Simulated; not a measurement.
# Sr$_{6}$Nb$_{2}$Ti$_{8}$O$_{24}$: geometry relaxation (part 1 of 2)

Sr$_{6}$Nb$_{2}$Ti$_{8}$O$_{24}$ (defect cell, 40 atoms in the cell), computed with DFT, PBEsol, PAW, plane waves.

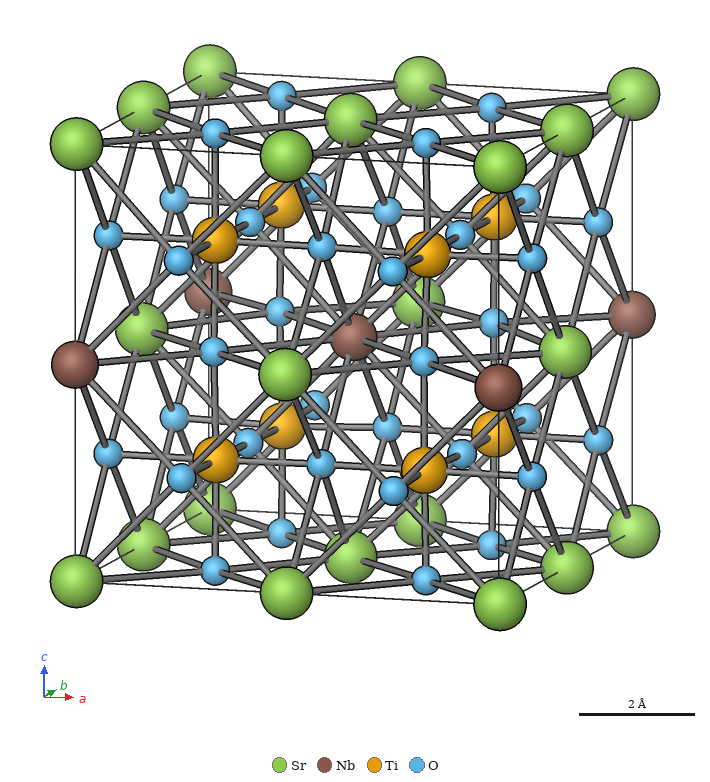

Figure 1. The input geometry (ball-and-stick view of the cell of the calculation, seen slightly off an axis). An atom can appear more than once, as a periodic image.

Input:
```yaml
crystal:
  lattice:
    - [7.782821, 0.000000, 0.000000]
    - [0.000000, 7.782821, 0.000000]
    - [0.000000, 0.000000, 7.782821]
  atoms:
    - { symbol: Sr, position: [0.001510, 0.004587, 0.000129] }
    - { symbol: Sr, position: [0.003863, 0.499402, 0.001505] }
    - { symbol: Sr, position: [0.999564, 0.499372, 0.494742] }
    - { symbol: Sr, position: [0.499802, 0.996940, 0.000644] }
    - { symbol: Sr, position: [0.496279, 0.996986, 0.500128] }
    - { symbol: Sr, position: [0.493575, 0.496972, 0.999743] }
    - { symbol: Nb, position: [0.999195, 0.999926, 0.496245] }
    - { symbol: Nb, position: [0.499914, 0.497952, 0.502476] }
    - { symbol: Ti, position: [0.253029, 0.252510, 0.250090] }
    - { symbol: Ti, position: [0.251668, 0.250873, 0.752150] }
    - { symbol: Ti, position: [0.253753, 0.748934, 0.244398] }
    - { symbol: Ti, position: [0.252480, 0.743930, 0.750554] }
    - { symbol: Ti, position: [0.746546, 0.248078, 0.252469] }
    - { symbol: Ti, position: [0.754403, 0.246195, 0.746932] }
    - { symbol: Ti, position: [0.754639, 0.748019, 0.252527] }
    - { symbol: Ti, position: [0.754496, 0.747504, 0.748980] }
    - { symbol: O, position: [0.251798, 0.248521, 0.997001] }
    - { symbol: O, position: [0.248659, 0.248342, 0.497630] }
    - { symbol: O, position: [0.250295, 0.752164, 0.998759] }
    - { symbol: O, position: [0.245985, 0.750423, 0.505527] }
    - { symbol: O, position: [0.748848, 0.251298, 0.000617] }
    - { symbol: O, position: [0.745286, 0.247143, 0.501535] }
    - { symbol: O, position: [0.746176, 0.751951, 0.997618] }
    - { symbol: O, position: [0.750760, 0.752755, 0.506062] }
    - { symbol: O, position: [0.998748, 0.252353, 0.250598] }
    - { symbol: O, position: [0.999219, 0.252377, 0.749722] }
    - { symbol: O, position: [0.998015, 0.751929, 0.250493] }
    - { symbol: O, position: [0.997208, 0.752997, 0.748577] }
    - { symbol: O, position: [0.500512, 0.255067, 0.252676] }
    - { symbol: O, position: [0.503133, 0.253742, 0.749981] }
    - { symbol: O, position: [0.500980, 0.749871, 0.253821] }
    - { symbol: O, position: [0.501371, 0.751223, 0.747396] }
    - { symbol: O, position: [0.250883, 0.999817, 0.250127] }
    - { symbol: O, position: [0.245342, 0.996555, 0.747717] }
    - { symbol: O, position: [0.250700, 0.501542, 0.247175] }
    - { symbol: O, position: [0.256734, 0.495935, 0.753471] }
    - { symbol: O, position: [0.751622, 0.000002, 0.246836] }
    - { symbol: O, position: [0.748248, 0.003676, 0.748282] }
    - { symbol: O, position: [0.754295, 0.505267, 0.247629] }
    - { symbol: O, position: [0.752037, 0.498226, 0.749683] }
  symmetry: { detect: false }
kpoints:
  mp_grid: { grid: [1, 1, 1], shift: [0.25, 0.25, 0.25] }
hamiltonian:
  xc: pbesol
scf:
  occupations: { method: fermi_dirac, width: 0.01 }
relax:
  f_tol: 0.03
  max_steps: 80
  escape_saddle: false
  adjacent_minimum: "off"
output:
  forces: true
  eigenvalues: true
  populations: true
  write_density: true
  write_potential: true
  elf: true
  volumetric_format: npy
```

Machine: 1 × NVIDIA H100 80GB HBM3, 4 threads of AMD EPYC, 45 GiB of memory available, shared host.

Run as:
```bash
dft run in.yaml --threads 4 --pin off --max-ram 42750MiB --runs-dir r --events-out ev --progress --plain --backend cuda --devices 0, --max-vram 37GiB
```

Output:
```
Pseudopotentials: kind: paw
Functional definition: PBEsol
  exchange = pbesol_x
  correlation = pbesol_c
Crystal: 40 atoms, lattice volume = 471.423 Å³
Basis set: ecut = 420 eV, 9171 PW (Γ), exchange–correlation on 108×108×108 points (8 copies of the dense FFT grid, shifted against one another)
Bands: 203, of which v1, the nominal top of the filled ones, is band 163 counted from 1 (162 counted from 0)
Symmetry: 1 space group operations
k-points: 1
Non-local potential: Sr, projectors of the file, l = 0: 3, l = 1: 2, l = 2: 2
Non-local potential: Nb, projectors of the file, l = 0: 3, l = 1: 2, l = 2: 2, l = 3: 1
Non-local potential: Ti, projectors of the file, l = 0: 3, l = 1: 2, l = 2: 3, l = 3: 1
Non-local potential: O, projectors of the file, l = 0: 2, l = 1: 2, l = 2: 1
PAW form: soft (Blöchl's): semilocal exchange-correlation on the pseudo side does not see the compensation charge
PAW frozen core: Sr, regenerated for the run's functional, and the local potential with it (the file was generated under x = pbe(κ = 0.804, μ = 0.2195149727645171), c = pbe(β = 0.06672455060314922))
PAW frozen core: Nb, regenerated for the run's functional, and the local potential with it (the file was generated under x = pbe(κ = 0.804, μ = 0.2195149727645171), c = pbe(β = 0.06672455060314922))
PAW frozen core: Ti, regenerated for the run's functional, and the local potential with it (the file was generated under x = pbe(κ = 0.804, μ = 0.2195149727645171), c = pbe(β = 0.06672455060314922))
PAW frozen core: O, regenerated for the run's functional, and the local potential with it (the file was generated under x = pbe(κ = 0.804, μ = 0.2195149727645171), c = pbe(β = 0.06672455060314922))
PAW one-centre angular grid: Sr, 110 points (default); XC on 64 Gauss nodes
PAW one-centre angular grid: Nb, 590 points (default); XC on 64 Gauss nodes
PAW one-centre angular grid: Ti, 590 points (default); XC on 64 Gauss nodes
PAW one-centre angular grid: O, 110 points (default); XC on 64 Gauss nodes
Initial density: superposition of atomic densities (neutral atoms: chi_scale 0, normalization atom), corrected by the library's trained network
Initial wavefunctions: pseudopotential atomic-orbital guess
Functional: x = pbesol(κ = 0.804, μ = 0.12345679012345678), c = pbesol(β = 0.046)
SCF iter   1: F=—  HF=-63248.832457 eV  |F-HF|=—  |Δ(HF+E_count)|=         —  Δρ=2.53e-2  dr2=3.06e0  ethr=1.77e-3  ⟨swp⟩=7.0  Hψ=869  notcnv=0  defer=3
preconditioner: auto → Resta (q_TF=auto, 2.566 Å⁻¹)  ε∞=6.5  [insulator: Δε(μ)=0.119 eV  Ē_g=11.111 eV  σ=0.010 eV  W_gap=0.99  n_scr=146 (ndim 8)  ℏωp=26.2 eV  f_vac=0.000  D(μ)=1.02/eV (n_scr^D=0)  ε∞_Penn≈6.5]
SCF iter   2: F=—  HF=-63248.400630 eV  |F-HF|=—  |Δ(HF+E_count)|=   4.32e-1  Δρ=9.50e-3  dr2=3.84e-1  ethr=9.39e-4  ⟨swp⟩=3.0  Hψ=321  notcnv=0  defer=27
SCF iter   3: F=—  HF=-63248.366164 eV  |F-HF|=—  |Δ(HF+E_count)|=   3.45e-2  Δρ=4.71e-3  dr2=1.03e-1  ethr=1.18e-4  ⟨swp⟩=3.0  Hψ=343  notcnv=0  defer=27
SCF iter   4: F=—  HF=-63248.368712 eV  |F-HF|=—  |Δ(HF+E_count)|=   2.55e-3  Δρ=5.53e-3  dr2=2.05e-1  ethr=3.15e-5  ⟨swp⟩=2.0  Hψ=192  notcnv=0  defer=27
SCF iter   5: F=—  HF=-63248.364398 eV  |F-HF|=—  |Δ(HF+E_count)|=   4.31e-3  Δρ=1.39e-3  dr2=6.66e-3  ethr=3.15e-5  ⟨swp⟩=1.0  Hψ=176  notcnv=0  defer=27
SCF iter   6: F=—  HF=-63248.361941 eV  |F-HF|=—  |Δ(HF+E_count)|=   2.46e-3  Δρ=4.49e-4  dr2=7.01e-4  ethr=2.04e-6  ⟨swp⟩=2.0  Hψ=213  notcnv=0  defer=27
SCF iter   7: F=—  HF=-63248.361988 eV  |F-HF|=—  |Δ(HF+E_count)|=   4.67e-5  Δρ=3.43e-4  dr2=3.87e-4  ethr=2.15e-7  ⟨swp⟩=2.0  Hψ=298  notcnv=0  defer=27
SCF iter   8: F=—  HF=-63248.361981 eV  |F-HF|=—  |Δ(HF+E_count)|=   6.83e-6  Δρ=9.57e-5  dr2=4.51e-5  ethr=1.19e-7  ⟨swp⟩=1.0  Hψ=176  notcnv=0  defer=27
SCF iter   9: F=-63248.361982 eV  HF=-63248.361983 eV  |F-HF|=6.47e-7  |Δ(HF+E_count)|=   2.33e-6  Δρ=3.05e-5  dr2=4.00e-6  ethr=6.90e-9  ⟨swp⟩=18.0  Hψ=1859  notcnv=0
SCF 1 converged in 9 iterations: F = -63248.361982 eV  dr2 = 4.00e-6
  greatest PAW one-centre occupation: 0.999 electrons in one spin orbital (limit 2), on the Ti atom at site 13 (counted from 0), in its partial waves of l = 0
relax step   1: F+E_penalty+E_count = -63248.36198242 eV  Δ(F+E_penalty+E_count) = +0.000e0 eV  max|allowed force component| = 1.065e0 eV/Å  Δτ_max = 0.0000 Å  (9 SCF iters, dr2 threshold 2.25e-5 eV, accepted)
Initial density: handed on by an earlier stage of this run
Initial wavefunctions: those handed on with the density
iter 1 solved again at ethr=1.83e-3 eV; its pass at ethr=3.10e-3 eV (dr2=5.96e0 eV) is discarded
SCF iter   1: F=—  HF=-63249.485695 eV  |F-HF|=—  |Δ(HF+E_count)|=         —  Δρ=2.25e-2  dr2=6.18e0  ethr=1.83e-3  ⟨swp⟩=3.0  Hψ=672  notcnv=0  defer=27
preconditioner: auto → Resta (q_TF=auto, 2.566 Å⁻¹)  ε∞=6.4  [insulator: Δε(μ)=0.181 eV  Ē_g=11.256 eV  σ=0.010 eV  W_gap=1.00  n_scr=146 (ndim 8)  ℏωp=26.2 eV  f_vac=0.001  D(μ)=0.05/eV (n_scr^D=0)  ε∞_Penn≈6.4]
SCF iter   2: F=—  HF=-63249.114184 eV  |F-HF|=—  |Δ(HF+E_count)|=   3.72e-1  Δρ=1.02e-2  dr2=1.38e0  ethr=1.83e-3  ⟨swp⟩=3.0  Hψ=189  notcnv=0  defer=27
SCF iter   3: F=—  HF=-63248.980174 eV  |F-HF|=—  |Δ(HF+E_count)|=   1.34e-1  Δρ=3.32e-3  dr2=1.35e-1  ethr=4.23e-4  ⟨swp⟩=3.0  Hψ=285  notcnv=0  defer=27
SCF iter   4: F=—  HF=-63248.966717 eV  |F-HF|=—  |Δ(HF+E_count)|=   1.35e-2  Δρ=2.08e-3  dr2=3.60e-2  ethr=4.14e-5  ⟨swp⟩=2.0  Hψ=244  notcnv=0  defer=29
SCF iter   5: F=—  HF=-63248.966188 eV  |F-HF|=—  |Δ(HF+E_count)|=   5.29e-4  Δρ=1.51e-3  dr2=1.32e-2  ethr=1.10e-5  ⟨swp⟩=2.0  Hψ=188  notcnv=0  defer=29
SCF iter   6: F=—  HF=-63248.965753 eV  |F-HF|=—  |Δ(HF+E_count)|=   4.35e-4  Δρ=5.34e-4  dr2=1.22e-3  ethr=4.05e-6  ⟨swp⟩=1.0  Hψ=174  notcnv=0  defer=29
SCF iter   7: F=—  HF=-63248.965722 eV  |F-HF|=—  |Δ(HF+E_count)|=   3.04e-5  Δρ=2.69e-4  dr2=1.86e-4  ethr=3.73e-7  ⟨swp⟩=2.0  Hψ=177  notcnv=0  defer=29
SCF iter   8: F=-63248.965653 eV  HF=-63248.965707 eV  |F-HF|=5.43e-5  |Δ(HF+E_count)|=   1.50e-5  Δρ=6.98e-5  dr2=6.50e-5  ethr=2.18e-8  ⟨swp⟩=21.0  Hψ=2610  notcnv=0
relax step   2: F+E_penalty+E_count = -63248.96565299 eV  Δ(F+E_penalty+E_count) = -6.037e-1 eV  max|allowed force component| = 9.817e-1 eV/Å  Δτ_max = 0.1988 Å  (8 SCF iters, dr2 threshold 7.09e-5 eV, accepted)
preconditioner: auto → Resta (q_TF=auto, 2.566 Å⁻¹)  ε∞=6.4  [insulator: Δε(μ)=0.136 eV  Ē_g=11.284 eV  σ=0.010 eV  W_gap=1.00  n_scr=146 (ndim 8)  ℏωp=26.2 eV  f_vac=0.000  D(μ)=0.45/eV (n_scr^D=0)  ε∞_Penn≈6.4]
relax step   3: F+E_penalty+E_count = -63249.50453249 eV  Δ(F+E_penalty+E_count) = -5.389e-1 eV  max|allowed force component| = 9.027e-1 eV/Å  Δτ_max = 0.1550 Å  (7 SCF iters, dr2 threshold 6.02e-5 eV, accepted)
preconditioner: auto → Resta (q_TF=auto, 2.566 Å⁻¹)  ε∞=6.3  [insulator: Δε(μ)=0.129 eV  Ē_g=11.365 eV  σ=0.010 eV  W_gap=1.00  n_scr=146 (ndim 8)  ℏωp=26.2 eV  f_vac=0.000  D(μ)=0.64/eV (n_scr^D=0)  ε∞_Penn≈6.3]
relax step   4: F+E_penalty+E_count = -63250.19492684 eV  Δ(F+E_penalty+E_count) = -6.904e-1 eV  max|allowed force component| = 8.854e-1 eV/Å  Δτ_max = 0.1954 Å  (7 SCF iters, dr2 threshold 1.00e-4 eV, accepted)
preconditioner: auto → Resta (q_TF=auto, 2.566 Å⁻¹)  ε∞=6.2  [insulator: Δε(μ)=0.205 eV  Ē_g=11.474 eV  σ=0.010 eV  W_gap=1.00  n_scr=146 (ndim 8)  ℏωp=26.2 eV  f_vac=0.000  D(μ)=0.01/eV (n_scr^D=0)  ε∞_Penn≈6.2]
relax step   5: F+E_penalty+E_count = -63250.96860735 eV  Δ(F+E_penalty+E_count) = -7.737e-1 eV  max|allowed force component| = 1.769e0 eV/Å  Δτ_max = 0.1951 Å  (8 SCF iters, dr2 threshold 1.00e-4 eV, accepted)
preconditioner: auto → Resta (q_TF=auto, 2.566 Å⁻¹)  ε∞=6.1  [insulator: Δε(μ)=0.224 eV  Ē_g=11.572 eV  σ=0.010 eV  W_gap=1.00  n_scr=146 (ndim 8)  ℏωp=26.2 eV  f_vac=0.003  D(μ)=0.01/eV (n_scr^D=0)  ε∞_Penn≈6.1]
relax step   6: F+E_penalty+E_count = -63251.79552344 eV  Δ(F+E_penalty+E_count) = -8.269e-1 eV  max|allowed force component| = 1.057e0 eV/Å  Δτ_max = 0.1973 Å  (6 SCF iters, dr2 threshold 1.00e-4 eV, accepted)
preconditioner: auto → Resta (q_TF=auto, 2.566 Å⁻¹)  ε∞=6.1  [insulator: Δε(μ)=0.189 eV  Ē_g=11.639 eV  σ=0.010 eV  W_gap=1.00  n_scr=146 (ndim 8)  ℏωp=26.2 eV  f_vac=0.007  D(μ)=0.03/eV (n_scr^D=0)  ε∞_Penn≈6.1]
relax step   7: F+E_penalty+E_count = -63252.52498907 eV  Δ(F+E_penalty+E_count) = -7.295e-1 eV  max|allowed force component| = 1.186e0 eV/Å  Δτ_max = 0.1951 Å  (6 SCF iters, dr2 threshold 1.00e-4 eV, accepted)
preconditioner: auto → Resta (q_TF=auto, 2.566 Å⁻¹)  ε∞=6.0  [insulator: Δε(μ)=0.114 eV  Ē_g=11.647 eV  σ=0.010 eV  W_gap=0.99  n_scr=146 (ndim 8)  ℏωp=26.2 eV  f_vac=0.012  D(μ)=1.32/eV (n_scr^D=0)  ε∞_Penn≈6.0]
relax step   8: F+E_penalty+E_count = -63253.51433411 eV  Δ(F+E_penalty+E_count) = -9.893e-1 eV  max|allowed force component| = 1.445e0 eV/Å  Δτ_max = 0.2000 Å  (11 SCF iters, dr2 threshold 1.00e-4 eV, accepted)
preconditioner: auto → Resta (q_TF=auto, 2.566 Å⁻¹)  ε∞=6.1  [insulator: Δε(μ)=0.158 eV  Ē_g=11.586 eV  σ=0.010 eV  W_gap=1.00  n_scr=146 (ndim 8)  ℏωp=26.2 eV  f_vac=0.011  D(μ)=0.15/eV (n_scr^D=0)  ε∞_Penn≈6.1]
relax step   9: F+E_penalty+E_count = -63254.18751377 eV  Δ(F+E_penalty+E_count) = -6.732e-1 eV  max|allowed force component| = 9.669e-1 eV/Å  Δτ_max = 0.1964 Å  (11 SCF iters, dr2 threshold 1.00e-4 eV, accepted)
preconditioner: auto → Resta (q_TF=auto, 2.566 Å⁻¹)  ε∞=6.1  [insulator: Δε(μ)=0.221 eV  Ē_g=11.552 eV  σ=0.010 eV  W_gap=1.00  n_scr=146 (ndim 8)  ℏωp=26.2 eV  f_vac=0.010  D(μ)=0.01/eV (n_scr^D=0)  ε∞_Penn≈6.1]
relax step  10: F+E_penalty+E_count = -63254.70655629 eV  Δ(F+E_penalty+E_count) = -5.190e-1 eV  max|allowed force component| = 6.294e-1 eV/Å  Δτ_max = 0.2000 Å  (11 SCF iters, dr2 threshold 1.00e-4 eV, accepted)
preconditioner: auto → Resta (q_TF=auto, 2.566 Å⁻¹)  ε∞=6.1  [insulator: Δε(μ)=0.303 eV  Ē_g=11.535 eV  σ=0.010 eV  W_gap=1.00  n_scr=146 (ndim 8)  ℏωp=26.2 eV  f_vac=0.008  D(μ)=0.00/eV (n_scr^D=0)  ε∞_Penn≈6.1]
relax step  11: F+E_penalty+E_count = -63254.81913015 eV  Δ(F+E_penalty+E_count) = -1.126e-1 eV  max|allowed force component| = 6.471e-1 eV/Å  Δτ_max = 0.1289 Å  (6 SCF iters, dr2 threshold 1.00e-4 eV, accepted)
preconditioner: auto → Resta (q_TF=auto, 2.566 Å⁻¹)  ε∞=6.1  [insulator: Δε(μ)=0.256 eV  Ē_g=11.543 eV  σ=0.010 eV  W_gap=1.00  n_scr=146 (ndim 8)  ℏωp=26.2 eV  f_vac=0.010  D(μ)=0.00/eV (n_scr^D=0)  ε∞_Penn≈6.1]
relax step  12: F+E_penalty+E_count = -63254.83075095 eV  Δ(F+E_penalty+E_count) = -1.162e-2 eV  max|allowed force component| = 6.434e-1 eV/Å  Δτ_max = 0.1292 Å  (9 SCF iters, dr2 threshold 1.00e-4 eV, accepted)
preconditioner: auto → Resta (q_TF=auto, 2.566 Å⁻¹)  ε∞=6.1  [insulator: Δε(μ)=0.290 eV  Ē_g=11.539 eV  σ=0.010 eV  W_gap=1.00  n_scr=146 (ndim 8)  ℏωp=26.2 eV  f_vac=0.010  D(μ)=0.00/eV (n_scr^D=0)  ε∞_Penn≈6.1]
relax step  13: F+E_penalty+E_count = -63254.91336460 eV  Δ(F+E_penalty+E_count) = -8.261e-2 eV  max|allowed force component| = 1.887e-1 eV/Å  Δτ_max = 0.0855 Å  (8 SCF iters, dr2 threshold 1.00e-4 eV, accepted)
preconditioner: auto → Resta (q_TF=auto, 2.566 Å⁻¹)  ε∞=6.2  [insulator: Δε(μ)=0.290 eV  Ē_g=11.525 eV  σ=0.010 eV  W_gap=1.00  n_scr=146 (ndim 8)  ℏωp=26.2 eV  f_vac=0.010  D(μ)=0.00/eV (n_scr^D=0)  ε∞_Penn≈6.2]
relax step  14: F+E_penalty+E_count = -63254.91964884 eV  Δ(F+E_penalty+E_count) = -6.284e-3 eV  max|allowed force component| = 1.438e-1 eV/Å  Δτ_max = 0.0361 Å  (6 SCF iters, dr2 threshold 3.06e-6 eV, accepted)
preconditioner: auto → Resta (q_TF=auto, 2.566 Å⁻¹)  ε∞=6.2  [insulator: Δε(μ)=0.352 eV  Ē_g=11.525 eV  σ=0.010 eV  W_gap=1.00  n_scr=146 (ndim 8)  ℏωp=26.2 eV  f_vac=0.010  D(μ)=0.00/eV (n_scr^D=0)  ε∞_Penn≈6.2]
```
